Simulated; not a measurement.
# 4 H2O + 1 SH2 in a periodic box: molecular dynamics, part 2 of 3

Purpose: to see how the packed molecules move, order and perhaps react. The start is relaxed first. Runs: 300 steps of 0.5 fs under a Langevin thermostat at 1000 K; 400 steps of 0.75 fs at constant energy, with velocities drawn for 1000 K. The molecules were packed at random to 0.753 g/cm³.

DFT PBE, plane waves, PAW, scalar-relativistic, no spin polarisation. The steps go on from the part before.

## Step 6: Frames and traces

One step in 16; energies are changes from step 0; msd is the mean square displacement from the start, the centre of mass held:

| time (fs) | T (K) | potential energy change (meV/atom) | msd H (Å²) | msd O (Å²) | msd S (Å²) |
| --- | --- | --- | --- | --- | --- |
| 0.0 | 933 | 0.0 | 0.000 | 0.000 | 0.000 |
| 8.0 | 526 | 58.2 | 0.065 | 0.006 | 0.000 |
| 16.0 | 487 | 54.9 | 0.156 | 0.017 | 0.002 |
| 24.0 | 641 | 62.0 | 0.267 | 0.032 | 0.006 |
| 32.0 | 545 | 86.5 | 0.382 | 0.054 | 0.013 |
| 40.0 | 698 | 72.2 | 0.495 | 0.081 | 0.013 |
| 48.0 | 960 | 80.8 | 0.662 | 0.109 | 0.017 |
| 56.0 | 1128 | 70.4 | 0.949 | 0.161 | 0.014 |
| 64.0 | 756 | 84.1 | 1.306 | 0.197 | 0.006 |
| 72.0 | 749 | 105.3 | 1.563 | 0.211 | 0.006 |
| 80.0 | 811 | 95.7 | 1.683 | 0.234 | 0.013 |
| 88.0 | 1033 | 61.1 | 1.894 | 0.257 | 0.017 |
| 96.0 | 658 | 103.0 | 2.071 | 0.284 | 0.021 |
| 104.0 | 612 | 119.1 | 2.215 | 0.306 | 0.021 |
| 112.0 | 808 | 118.0 | 2.229 | 0.356 | 0.020 |
| 120.0 | 941 | 82.6 | 2.243 | 0.397 | 0.021 |
| 128.0 | 701 | 89.6 | 2.171 | 0.420 | 0.024 |
| 136.0 | 621 | 106.4 | 2.111 | 0.451 | 0.031 |
| 144.0 | 940 | 78.1 | 2.168 | 0.463 | 0.037 |
| 150.0 | 710 | 79.6 | 2.060 | 0.461 | 0.041 |

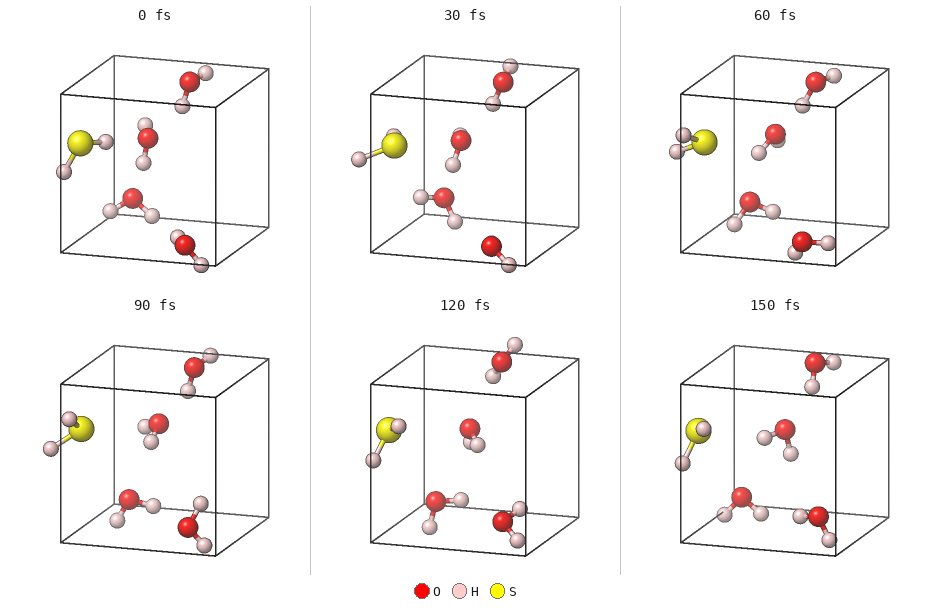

Six frames of the run, seen slightly off an axis. Each atom of the cell is drawn once. Atoms are followed across the cell's faces. Sticks are the contacts of the first frame, kept unless stretched by 40 %.

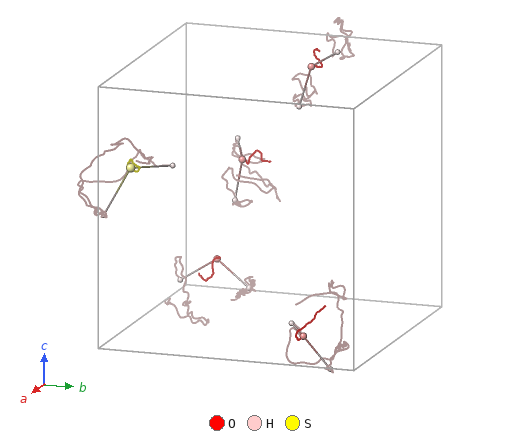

The track of every atom over the whole run, drawn from its starting place (pale balls).

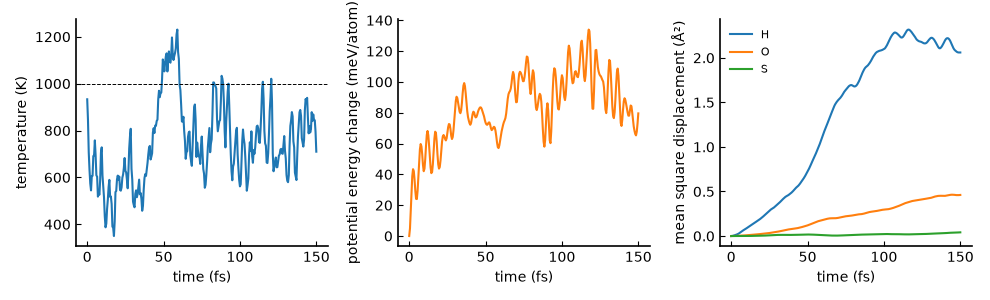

Time series of the run, each on its own scale. The dashed line is the set temperature.

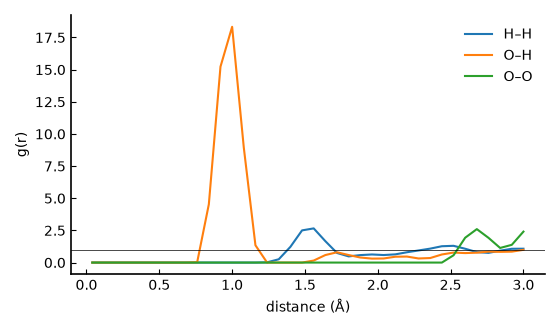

Pair distribution functions over the second half of the run, in bins of 0.08 Å, lightly smoothed, out to 3.1 Å.

First peaks of g(r) (not always the tallest), and, where a minimum follows, the mean number of second-named atoms round a first-named one up to the next minimum:

| pair | peak (Å) | height | minimum (Å) | neighbours |
| --- | --- | --- | --- | --- |
| H–H | 1.56 | 2.7 | 1.80 | 0.9 |
| O–H | 1.00 | 18.3 | 1.24 | 2.0 |
| O–O | 2.68 | 2.6 | - | - |

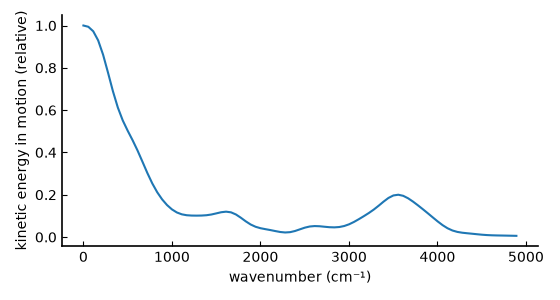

Power spectrum of the mass-weighted velocities; a run of 150 fs resolves no finer than about 440 cm⁻¹.

## Step 7: Positions and forces

Positions (Å) and forces (eV/Å):

```xyz
15
Lattice="6.162 0.000 0.000 0.000 6.162 0.000 0.000 0.000 6.162" Properties=species:S:1:pos:R:3:forces:R:3 pbc="T T T" time_fs=21.5 T=546 dE=0.9196
O     4.131    4.022   -0.022    1.117    1.819   -0.342
H     4.246    4.808   -0.645    0.238   -0.609    0.643
H     3.235    3.836   -0.221   -1.971   -0.850   -0.113
O     0.517    0.861    0.751    0.530    0.053   -1.139
H     0.784    1.459   -0.032   -0.587   -0.746    1.016
H     0.985   -0.002    0.740   -0.133    0.718   -0.381
O     0.244    3.144    5.393    3.850   -0.858   -1.277
H     0.398    2.761    4.476   -0.479    0.291    0.599
H    -0.659    3.242    5.595   -2.497    0.089    0.290
O     0.752    1.615    3.155   -2.113   -1.220   -0.356
H     0.860    1.688    2.146   -0.145   -0.373    0.992
H    -0.114    1.016    3.161    2.249    1.780    0.082
S     3.886    0.002    3.551   -0.795   -0.405    0.199
H     2.535   -0.323    3.667    0.958    0.249   -0.286
H     4.204   -1.038    2.734   -0.222    0.061    0.071
15
Lattice="6.162 0.000 0.000 0.000 6.162 0.000 0.000 0.000 6.162" Properties=species:S:1:pos:R:3:forces:R:3 pbc="T T T" time_fs=43.0 T=791 dE=1.1708
O     4.172    4.011    0.038   -0.874   -0.814    1.245
H     4.206    4.843   -0.434   -0.506    0.688   -0.518
H     3.280    3.611    0.004    0.309    0.575   -0.233
O     0.644    0.927    0.797    1.660   -0.394   -3.119
H     0.611    1.680    0.056   -0.022   -1.013    0.988
H     1.377    0.278    0.510   -1.516    1.374    0.461
O     0.157    3.158    5.350    1.973   -1.026   -0.856
H    -0.100    2.814    4.458    0.546    0.000    0.445
H    -0.636    3.296    5.870   -1.167    0.300    0.222
O     0.484    1.598    3.089   -0.631    0.544   -0.672
H     0.760    1.477    2.083    0.238   -0.053    1.358
H    -0.466    1.563    2.840    0.087   -0.179    0.606
S     3.854    0.112    3.594    2.183    0.124    0.829
H     2.823   -0.546    3.203   -1.609   -1.080   -0.562
H     4.695   -1.012    3.578   -0.670    0.953   -0.193
15
Lattice="6.162 0.000 0.000 0.000 6.162 0.000 0.000 0.000 6.162" Properties=species:S:1:pos:R:3:forces:R:3 pbc="T T T" time_fs=64.5 T=680 dE=1.3342
O     3.897    4.021    0.150    0.446   -0.738    0.320
H     3.501    4.887    0.304   -0.380   -0.004   -0.613
H     3.526    3.557   -0.625   -0.783    0.729    0.451
O     0.916    0.861    0.618   -2.174    2.653    1.352
H     0.409    1.681    0.207    1.177   -1.315    0.759
H     1.318    0.464   -0.111    1.110   -1.210   -2.084
O     0.037    3.206    5.330    1.567    0.620    2.431
H     0.291    2.717    4.572   -0.231   -0.897   -2.015
H    -0.862    3.507    5.369   -0.800    0.345   -0.021
O     0.249    1.675    3.254    1.400   -0.965   -0.887
H     0.870    1.128    2.711    0.747    0.829    0.278
H    -0.483    1.255    2.805   -1.788    0.141   -0.001
S     3.878    0.051    3.670    0.444   -1.224    0.099
H     3.798   -1.240    3.183   -0.182    0.700    0.057
H     5.074   -0.309    4.255   -0.552    0.336   -0.128
15
Lattice="6.162 0.000 0.000 0.000 6.162 0.000 0.000 0.000 6.162" Properties=species:S:1:pos:R:3:forces:R:3 pbc="T T T" time_fs=85.5 T=797 dE=1.3840
O     3.592    4.053    0.200    0.603   -0.313   -4.454
H     3.186    4.519    0.883   -1.277    1.417    2.011
H     3.265    4.543   -0.674    0.823   -1.088    2.304
O     0.899    0.848    0.426    0.090   -0.229   -2.828
H     0.480    1.735    0.037    0.892   -1.204    0.712
H     1.185    0.353   -0.447   -0.711    1.324    2.440
O     0.125    3.172    5.479   -3.088    1.651    1.954
H     0.073    2.773    4.606   -0.314   -0.395   -0.952
H    -0.878    3.504    5.754    3.056   -1.083   -0.781
O     0.133    1.717    3.234    1.611   -2.302   -1.765
H     1.011    1.449    2.763   -1.707    0.986    0.782
H    -0.400    0.889    2.983    0.387    1.643    0.292
S     3.883   -0.044    3.759   -0.689   -0.608   -0.442
H     4.205   -1.191    3.063    0.101    0.516    0.433
H     5.026    0.020    4.458    0.222   -0.316    0.295
15
Lattice="6.162 0.000 0.000 0.000 6.162 0.000 0.000 0.000 6.162" Properties=species:S:1:pos:R:3:forces:R:3 pbc="T T T" time_fs=107.0 T=712 dE=1.4866
O     3.332    4.131    0.259    0.504    1.534    0.090
H     2.719    4.357    1.014    0.816    0.246   -1.248
H     3.649    4.991   -0.219   -1.238   -1.826    1.237
O     0.892    0.731    0.316    0.021    0.370    2.141
H     0.741    1.712    0.419    0.020   -0.656   -0.230
H     0.922    0.766   -0.618    0.267   -0.472   -2.066
O     0.160    3.061    5.650   -0.941    0.270   -1.147
H    -0.327    2.818    4.782    0.851    0.485    1.690
H    -0.476    3.463    6.274   -0.313   -0.033   -0.645
O     0.138    1.774    3.127   -1.225   -0.674   -1.487
H     0.724    2.116    2.432    0.451    0.119    0.373
H    -0.532    1.309    2.523    0.837    0.652    1.310
S     3.820   -0.128    3.754    0.048    0.544    0.881
H     4.429   -0.553    2.630    0.541   -0.128    0.179
H     4.926    0.214    4.557   -0.639   -0.431   -1.078
15
Lattice="6.162 0.000 0.000 0.000 6.162 0.000 0.000 0.000 6.162" Properties=species:S:1:pos:R:3:forces:R:3 pbc="T T T" time_fs=128.5 T=738 dE=1.2322
O     3.131    4.196    0.400   -1.697   -1.224    2.760
H     2.177    4.438    0.528    0.868   -0.519    0.168
H     3.306    4.682   -0.357    1.020    1.732   -2.927
O     0.872    0.620    0.321    0.312   -1.091   -1.474
H     0.487    1.471    0.037    0.137    0.342    0.654
H     1.049    0.222   -0.579   -0.087    0.197    1.176
O     0.172    3.116    5.768    2.374   -1.432   -1.310
H     0.051    2.527    4.975   -0.178    1.087    0.142
H    -0.660    3.443    5.992   -2.716    0.955    0.500
O     0.056    1.778    2.997    1.755    0.243    2.370
H     0.825    2.248    2.646    0.227   -0.112   -0.071
H    -0.548    1.781    2.301   -1.865   -0.124   -2.039
S     3.676   -0.222    3.656    0.878    0.929    0.426
H     4.426   -0.769    2.661   -0.025    0.204    0.247
H     4.683    0.676    4.117   -1.005   -1.186   -0.623
15
Lattice="6.162 0.000 0.000 0.000 6.162 0.000 0.000 0.000 6.162" Properties=species:S:1:pos:R:3:forces:R:3 pbc="T T T" time_fs=150.0 T=710 dE=1.1937
O     3.106    4.347    0.551    0.042    0.146   -1.002
H     2.696    3.486    0.394   -0.185   -0.265    0.350
H     2.993    4.744   -0.351    0.318    0.007    0.634
O     0.773    0.486    0.415    0.058    0.355    0.314
H     0.697    1.233   -0.182   -0.451    1.498    0.198
H     0.934   -0.136   -0.279    0.320   -1.807   -0.310
O     0.115    3.182    5.699   -2.344    0.872    2.711
H     0.430    3.175    4.844    1.385   -0.284   -3.588
H    -0.773    3.613    5.540    0.841   -0.534    0.646
O    -0.018    1.943    2.972   -0.144   -0.063   -3.061
H     0.794    1.405    2.803   -0.428    0.276    0.123
H    -0.323    2.065    1.966    0.764   -0.278    2.967
S     3.609   -0.257    3.620   -1.245   -0.833   -0.808
H     4.205   -0.679    2.468   -0.296    0.027    0.281
H     4.695    0.324    4.010    1.364    0.882    0.545
```

Reading of run 1. Against a set 1000 K the second half averages 768 K with a spread of 119 K (in equilibrium 15 atoms would scatter by about 211 K, over a far longer run); 95 meV/atom has gone into potential energy, and a thermostat that acts over some 50 fs has not made it up in 150 fs. Over the second half H atoms stand 1.4 Å (root mean square) from where they began, and the farthest move is 2.6 Å.

## Step 8: Run 2

400 steps of 0.75 fs at constant energy, with velocities drawn for 1000 K, starting from the last frame of an earlier run, with new velocities.

File input.yaml:

```yaml
crystal:
  lattice:
    - [6.16224, 0.0, 0.0]
    - [0.0, 6.16224, 0.0]
    - [0.0, 0.0, 6.16224]
  atoms:
    - { symbol: O, position: [0.5041026, 0.70549108, 0.08946337] }
    - { symbol: H, position: [0.43742007, 0.56561542, 0.06385764] }
    - { symbol: H, position: [0.4856897, 0.7697725, -0.05695579] }
    - { symbol: O, position: [0.12545165, 0.07888891, 0.06733092] }
    - { symbol: H, position: [0.11303704, 0.20000816, -0.0295226] }
    - { symbol: H, position: [0.15162916, -0.02207054, -0.0453318] }
    - { symbol: O, position: [0.01865418, 0.51639867, 0.92477618] }
    - { symbol: H, position: [0.06984531, 0.51521584, 0.78611023] }
    - { symbol: H, position: [-0.12539639, 0.5863751, 0.89904384] }
    - { symbol: O, position: [-0.00300568, 0.31535987, 0.48235193] }
    - { symbol: H, position: [0.12878084, 0.22804586, 0.4548562] }
    - { symbol: H, position: [-0.05247006, 0.33508014, 0.31897221] }
    - { symbol: S, position: [0.5855966, -0.04174891, 0.58746723] }
    - { symbol: H, position: [0.68235718, -0.1101416, 0.40054961] }
    - { symbol: H, position: [0.76192165, 0.05254498, 0.65067837] }
basis:
  ecutwfc: 420.0
kpoints:
  mp_grid: { grid: [1, 1, 1] }
hamiltonian:
  xc: pbe
scf:
  occupations: { method: fermi_dirac, width: 0.02 }
  lower_state_search: "off"
md:
  timestep: 0.75
  n_steps: 400
  ensemble: nve
  temperature: 1000.0
  initial_velocities: maxwell_boltzmann
  seed: 407698
```

Command:

```console
> dft run input.yaml --threads 1 --pin off --max-ram 3072MiB --backend cpu --events-out ev --progress --plain --runs-dir out
```

The log of the run (excerpt; [...] marks lines left out):

```text
Warning: md: disabling space-group detection — thermal motion breaks the input geometry's symmetry, so no spatial operation reduces the k-mesh or symmetrises the density; time reversal is kept, so that k and −k are solved as one point where they differ and the mesh holds both, and exact [...]
Warning: RAYON_NUM_THREADS=1 ignored (pool sized by the plan → 1); use --threads N
[...]
Pseudopotentials: kind: paw
Pseudopotential: O, paw, valence charge 6, recommended cutoff 420 eV (normal), O.paw
Pseudopotential: H, paw, valence charge 1, recommended cutoff 420 eV (normal), H.paw
[...]
md step     6: t =     4.50 fs  T =   939.9 K  F+E_penalty+E_count = -3331.09709096 eV  E_kin = 1.700826 eV  conserved = -3329.39626488 eV  (6 SCF iters)
[...]
md step     9: t =     6.75 fs  T =   796.2 K  F+E_penalty+E_count = -3330.83334413 eV  E_kin = 1.440747 eV  conserved = -3329.39259681 eV  (7 SCF iters)
[...]
md step    12: t =     9.00 fs  T =   833.7 K  F+E_penalty+E_count = -3330.90870405 eV  E_kin = 1.508653 eV  conserved = -3329.40005151 eV  (6 SCF iters)
md step    13: t =     9.75 fs  T =   827.1 K  F+E_penalty+E_count = -3330.89169476 eV  E_kin = 1.496838 eV  conserved = -3329.39485635 eV  (6 SCF iters)
```

## Step 9: More of the same log: dynamics from the last frame of the run before

The log, continued (excerpt; [...] marks lines left out):

```text
md step    14: t =    10.50 fs  T =   847.9 K  F+E_penalty+E_count = -3330.92813480 eV  E_kin = 1.534310 eV  conserved = -3329.39382465 eV  (6 SCF iters)
[...]
md step    27: t =    20.25 fs  T =   697.6 K  F+E_penalty+E_count = -3330.65683881 eV  E_kin = 1.262378 eV  conserved = -3329.39446101 eV  (6 SCF iters)
[...]
  atom   4  O     -1.66131853    -0.21363458    -0.00741492
  atom   5  H      0.32289909     0.66138095    -0.61388638
  atom   6  H      1.04173499    -0.51096055     0.25415770
  atom   7  O     -0.11758973    -0.11740087     0.53414380
  atom   8  H     -0.41004198    -0.34279381     0.40423518
[...]
--- MD trajectory: 400 steps, t = 0.0 → 300.0 fs ---
  final state: T = 981.7 K   F+E_penalty+E_count = -3331.18721277 eV   E_kin = 1.776471 eV
  conserved energy: peak-to-peak 2.852e-2 eV (1.901e-3 eV/atom) over 300.0 fs
```

Run time: 5.4 min. Hardware: 1 thread of Arm Neoverse V2, shared host; peak memory 0.33 GiB.

## Step 10: What the atoms did

The trajectory, every 21 steps (energies from step 0); msd is the mean square displacement from the start, the centre of mass held:

| time (fs) | T (K) | potential energy change (meV/atom) | total energy change (meV/atom) | msd H (Å²) | msd O (Å²) | msd S (Å²) |
| --- | --- | --- | --- | --- | --- | --- |
| 0.0 | 1000 | 0.0 | 0.00 | 0.000 | 0.000 | 0.000 |
| 15.8 | 815 | 22.8 | 0.48 | 0.210 | 0.044 | 0.003 |
| 31.5 | 722 | 34.0 | 0.50 | 0.648 | 0.128 | 0.011 |
| 47.2 | 844 | 18.9 | 0.07 | 1.238 | 0.203 | 0.023 |
| 63.0 | 633 | 44.8 | 0.51 | 1.600 | 0.321 | 0.046 |
| 78.8 | 841 | 19.2 | 0.06 | 1.910 | 0.492 | 0.085 |
| 94.5 | 673 | 40.0 | 0.65 | 2.444 | 0.656 | 0.132 |
| 110.2 | 732 | 32.2 | -0.14 | 2.770 | 0.813 | 0.192 |
| 126.0 | 604 | 48.7 | 0.95 | 3.052 | 0.912 | 0.255 |
| 141.8 | 888 | 13.7 | 0.22 | 3.374 | 0.934 | 0.298 |
| 157.5 | 835 | 20.8 | 0.98 | 3.062 | 0.956 | 0.319 |
| 173.2 | 764 | 28.0 | -0.48 | 2.987 | 0.983 | 0.336 |
| 189.0 | 713 | 35.1 | 0.46 | 3.157 | 1.043 | 0.341 |
| 204.8 | 947 | 6.4 | -0.01 | 3.224 | 1.164 | 0.337 |
| 220.5 | 899 | 12.4 | 0.25 | 2.848 | 1.305 | 0.317 |
| 236.2 | 793 | 25.2 | 0.22 | 2.735 | 1.443 | 0.303 |
| 252.0 | 838 | 19.9 | 0.35 | 2.971 | 1.562 | 0.269 |
| 267.8 | 798 | 24.4 | 0.10 | 3.218 | 1.687 | 0.245 |
| 283.5 | 680 | 39.4 | 0.71 | 3.507 | 1.804 | 0.226 |
| 299.2 | 884 | 13.7 | -0.25 | 3.551 | 1.977 | 0.226 |
| 300.0 | 982 | 1.6 | -0.65 | 3.529 | 1.986 | 0.225 |

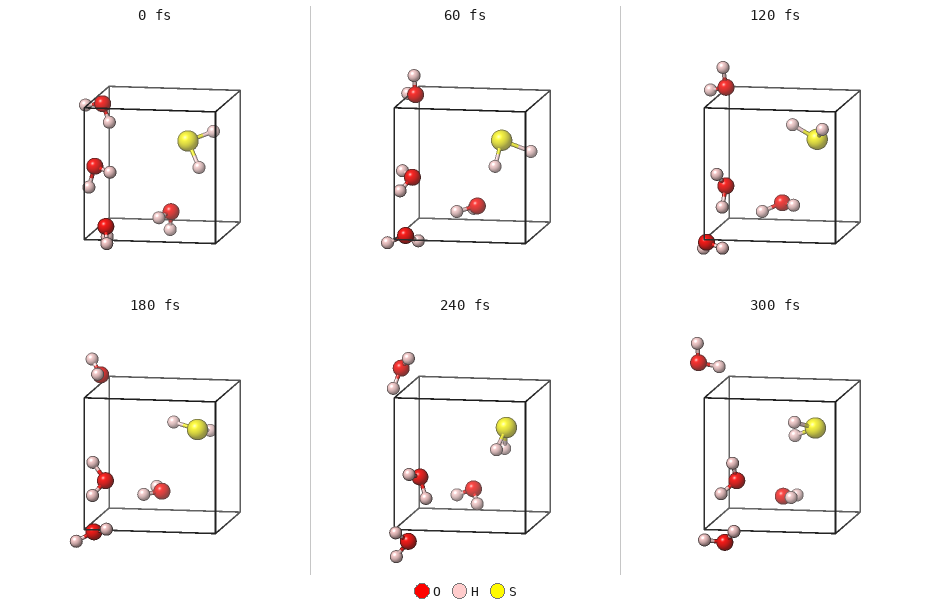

Six frames of the run, seen slightly off an axis. Each atom of the cell is drawn once. Atoms are followed across the cell's faces. Sticks are the contacts of the first frame, kept unless stretched by 40 %.

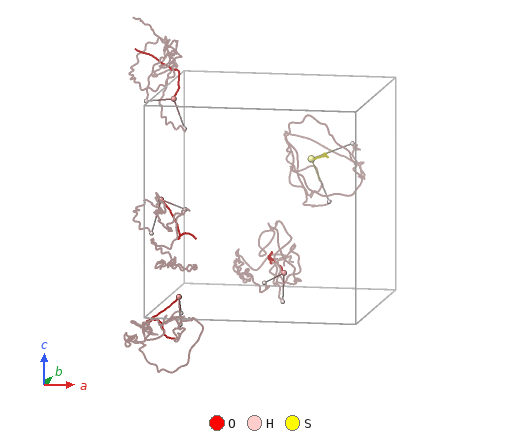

The track of every atom over the whole run, drawn from its starting place (pale balls).

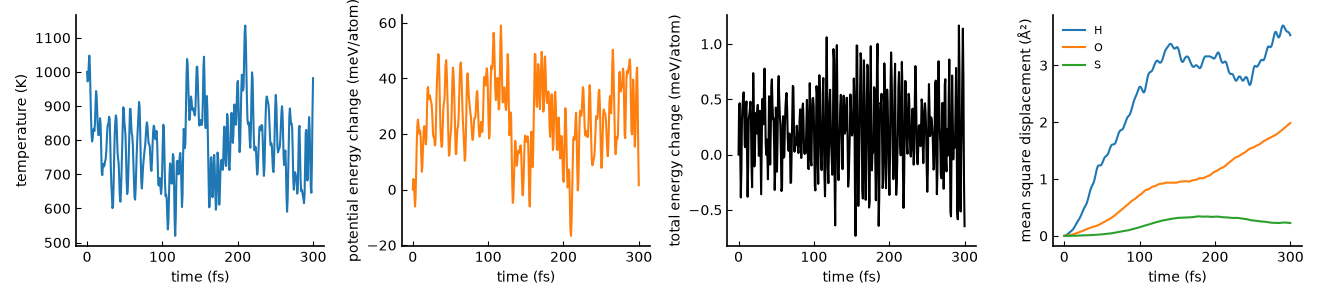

Traces against time; each panel has its own scale.

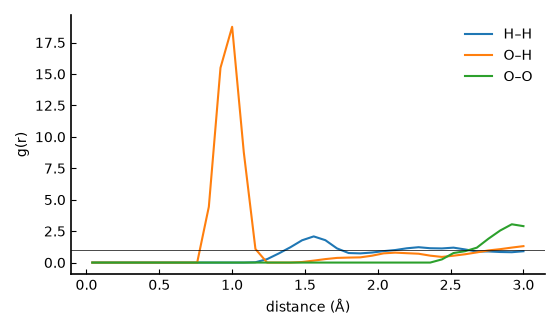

Pair distribution functions over the second half of the run, in bins of 0.08 Å, lightly smoothed, out to 3.1 Å.

First peaks of g(r) (not always the tallest), and, where a minimum follows, the mean number of second-named atoms round a first-named one up to the next minimum:

| pair | peak (Å) | height | minimum (Å) | neighbours |
| --- | --- | --- | --- | --- |
| H–H | 1.56 | 2.1 | 1.88 | 1.0 |
| O–H | 1.00 | 18.8 | 1.24 | 2.0 |

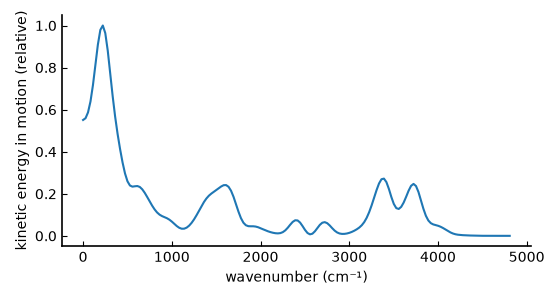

Power spectrum of the mass-weighted velocities; a run of 300 fs resolves no finer than about 220 cm⁻¹.

Maxima of the velocity power spectrum (cm⁻¹, relative height; resolution about 220 cm⁻¹): 220 (100), 610 (24), 1610 (24), 3390 (27), 3720 (25).

[end of part 2 of 3]
